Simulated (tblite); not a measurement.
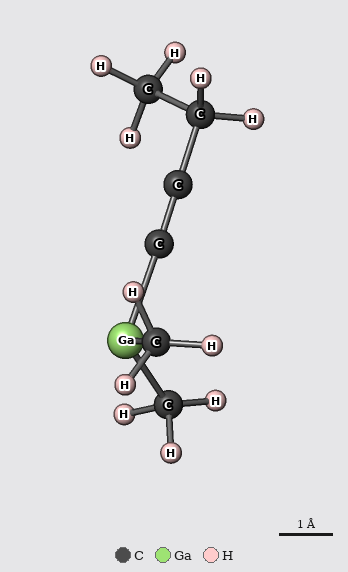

Starting structure of C$_{6}$H$_{11}$Ga. A ball-and-stick model, seen from a free direction.

Computed with GFN2-xTB geometry optimisation, gas phase in tblite 0.8.0.

```xyz
18

C     3.4634    0.3261    0.0723
C     2.5544   -0.7536   -0.5080
C     1.1840   -0.3914   -0.1409
C     0.0334   -0.0632    0.1578
Ga   -1.8481    0.4657    0.7067
C    -2.4922    1.6351   -0.6730
C    -2.6846   -1.3357    0.8904
H     3.7121    0.1246    1.1315
H     2.8483    1.2632    0.0633
H     4.3474    0.3704   -0.5471
H     2.8198   -1.7598   -0.0852
H     2.5992   -0.7976   -1.5991
H    -2.3241    2.6546   -0.2068
H    -3.5877    1.4598   -0.6062
H    -2.1885    1.7757   -1.7334
H    -2.8829   -1.9299   -0.0095
H    -3.6015   -1.1734    1.5069
H    -1.9611   -1.8643    1.5686
```

> What does the optimiser find from here?

Ga5 moves most after the best rigid fit: 0.77 Å. Largest moves by element: Ga 0.77 Å, H 0.58 Å, C 0.44 Å. Some distances before and after: Ga5–C6 1.920 → 2.036 Å, C4–Ga5 2.030 → 1.971 Å, Ga5–C7 1.995 → 2.035 Å, C6–H13 1.134 → 1.094 Å. Bond angles that change, for instance: Ga5–C6–H15 132.1° → 111.5°, C4–Ga5–C7 100.3° → 117.6°, C4–Ga5–C6 106.0° → 117.8°. Among other motions, groups turn about C1–C2 by about 25°. After 87 geometry steps the energy has fallen by 1.368 eV.

Final geometry:

```xyz
18

C     3.5398    0.3885    0.0973
C     2.7145   -0.7108   -0.5729
C     1.2907   -0.4909   -0.3809
C     0.1088   -0.2803   -0.2116
Ga   -1.8159    0.0226    0.0831
C    -2.6169    1.7673   -0.5935
C    -2.8613   -1.4324    1.0491
H     3.3475    0.4073    1.1679
H     3.2792    1.3610   -0.3147
H     4.6016    0.2139   -0.0645
H     2.9835   -1.6859   -0.1545
H     2.9273   -0.7320   -1.6463
H    -2.2946    2.6091    0.0260
H    -3.7097    1.7292   -0.5668
H    -2.3047    1.9804   -1.6193
H    -3.2189   -2.1877    0.3437
H    -3.7351   -1.0098    1.5532
H    -2.2446   -1.9432    1.7928
```

After the run, drawn alike:

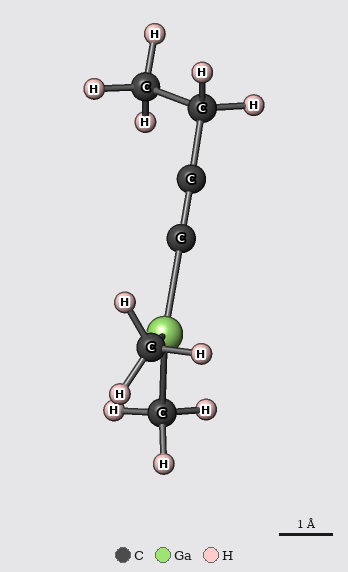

Time and hardware: the GFN2-xTB geometry optimisation behind this (18 atoms in its input) took 0.61 s (wall time) on one thread of Intel Xeon Platinum 8488C, with a peak memory of 0.18 GiB. The host was shared, so the time is rough.
